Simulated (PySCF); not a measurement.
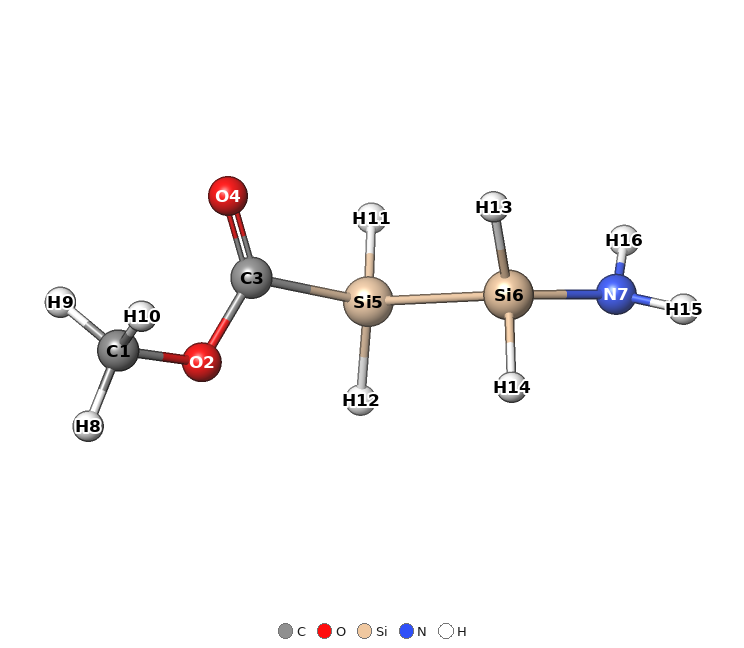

Computed geometry: PBE0-D3(BJ)/def2-SVP optimisation. No frequency run is at hand to confirm it as a minimum. Properties computed with B3LYP/pcJ-1 indirect spin-spin coupling, non-relativistic, gas phase (PySCF 2.14.0). Isotopes: 13C, 1H, 15N, 17O, 29Si.

Give the spin–spin coupling constants of these pairs, with the number of bonds between them: Si5/H12, Si6/N7, N7/H15, Si5/N7, Si5/H13.

```
    pair  bonds apart  J (Hz)
Si5, H12            1  −216.7
 Si6, N7            1     7.7
 N7, H15            1   −77.9
 Si5, N7            2     6.9
Si5, H13            2   −21.7
```

Time and hardware: the B3LYP/pcJ-1 indirect spin-spin coupling run behind this (16 atoms in its input) took 2.8 min on one thread of Arm Neoverse N1, with a peak memory of 1.3 GiB. The host was shared with other jobs, which can slow a run.
